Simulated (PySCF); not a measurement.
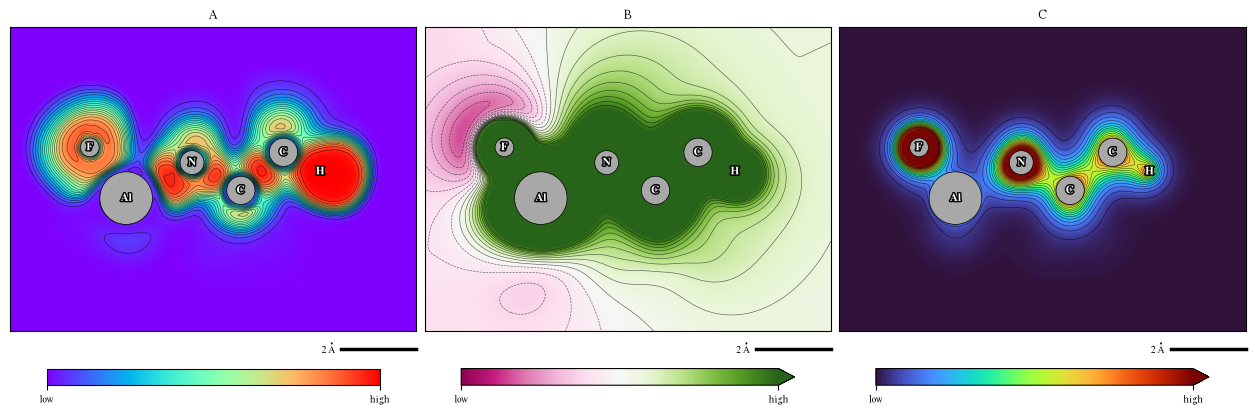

C4H11AlF3N (Al(NH2tBu)F3): 3 fields on the plane of atoms Al1, N2 and C3, with unlabelled colour scales. Grey discs cover the atomic cores.

Geometry: PBE0-D3(BJ)/def2-SVP.

Theory: PySCF 2.14.0, PBE0/pcSseg-1 Al:pcSseg-2, SCF density, gas phase, non-relativistic.

### The panels show electron density, electron localisation function and electrostatic potential in some order. Assign them.

Panel A: electron localisation function. Panel B: electrostatic potential (strongly positive close to the atoms, with negative regions outside electron-rich atoms). Panel C: electron density. From the grid: C–N (1.50 Å): the density is about 1.7 e/Å³ at the midpoint; the ELF peaks at about 0.95 between the atoms, as expected for localised, covalent bonding. C–C (1.53 Å): ρ is about 1.7 e/Å³ halfway; the ELF peaks at about 0.95 between the atoms, as expected for localised, covalent bonding.

Cost: the PBE0/pcSseg-1 Al:pcSseg-2 NMR shielding run behind this (20 atoms in its input) took 39 s on 2 threads of AMD EPYC 7B13, with a peak memory of 2 GiB. The host was shared, so the time is rough.
